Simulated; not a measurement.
# A ladder of methods for AlClF2 (SMILES [F][Al]([F])[Cl])

AlClF2 has 4 atoms, charge 0, and is taken as a singlet. SMILES: `[F][Al]([F])[Cl]`. Geometry: relaxed at PBE0-D4/def2-TZVP.

```xyz
4

F     0.9972    0.7218    1.1496
Al    0.0693   -0.0508    0.0536
F     0.2735   -1.6538   -0.1647
Cl   -1.3400    0.9828   -1.0386
```

Each level gives the energy change with the Al2–Cl4 bond stretched from 2.061 to 4.122 Å (eV). The values are calculated.

```tsv
level	kind	program	value (eV)	less FCI/STO-3G	CPU time (all runs)
HF/STO-3G (restricted)	Hartree–Fock	unnamed code	7.34	+1.59	0.33 s
SVWN5/STO-3G (restricted)	LDA	unnamed code	5.37	-0.38	1.8 s
revPBE/STO-3G (restricted)	GGA	unnamed code	4.88	-0.87	3 s
r2SCAN/STO-3G (restricted)	meta-GGA	unnamed code	5.35	-0.40	7.8 s
B3LYP/STO-3G (restricted)	global hybrid	unnamed code	5.51	-0.24	3 s
PBE0/STO-3G (restricted)	global hybrid	unnamed code	5.81	+0.06	2.9 s
wB97X/STO-3G (restricted)	range-separated hybrid	unnamed code	6.45	+0.70	12 s
B2PLYP/STO-3G (restricted)	double hybrid	unnamed code	5.66	-0.09	4 s
BCCD(T)/STO-3G (restricted)	coupled cluster or CI	unnamed code	5.72	-0.03	0.72 s
FCI/STO-3G	exact in the basis	unnamed code	5.75	0.00	36 s
```

FCI/STO-3G is exact within its basis and frozen core, so for wave-function methods in that basis the difference is their error; functionals converge differently with the basis, so for them it is only a difference. A spin-restricted reference rises too steeply as a bond breaks; here HF/STO-3G, wB97X/STO-3G lie well above the multireference or unrestricted value. The first shape isn't each level's own minimum. The values span 4.88 to 7.34 eV. All rows use very small basis sets, so none should be taken for the real molecule's value. In so small a basis fixed costs decide the times, and correlated methods can beat functionals. CPU times are rough (shared hosts).

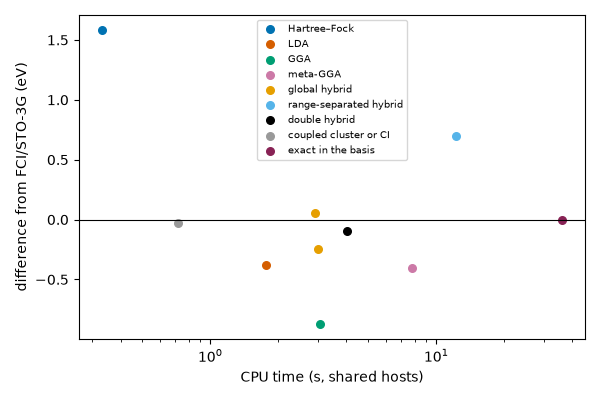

Difference from FCI/STO-3G against processor time, one point a level.

Hardware for the timed runs behind this: one thread of Arm Neoverse V2. The machines were shared with other jobs. The program was a development build.
